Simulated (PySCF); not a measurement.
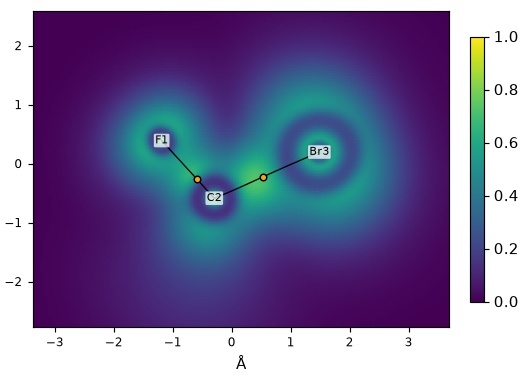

CBr$_{3}$F, SMILES `FC(Br)(Br)Br`. Localised orbital locator (LOL) in the plane of F1, C2 and Br3, with bond paths and bond critical points (dots).

Method: PBE0/def2-TZVP; geometry: GFN2-xTB; program: PySCF. No frequency check shows the geometry to be a minimum. GFN2-xTB bond lengths at metals and heavier atoms can be off by up to 0.1 Å and shapes distorted, which carries into these values.

Geometry (Å), atoms numbered from 1:

```
F1      -0.0012   -0.0000    1.7702
C2      -0.0005    0.0000    0.4465
Br3     -0.6829   -1.7125   -0.1773
Br4      1.8247    0.2647   -0.1770
Br5     -1.1414    1.4478   -0.1774
```

What values does LOL take at the bond critical points in this plane?

C2–Br3: about 0.70; F1–C2: about 0.48. Values above 0.5 mark slow, localised electrons, as in shared pairs; low values at a critical point mark a polar or closed-shell contact whose critical point lies between the shells.

Where along F1–C2 does the critical point lie?

0.88 Å from F1 and 0.44 Å from C2.

The PySCF run behind this (5 atoms in its input) took 37 s (wall time) on one thread of Arm Neoverse V2. The host was shared, so the time is rough.
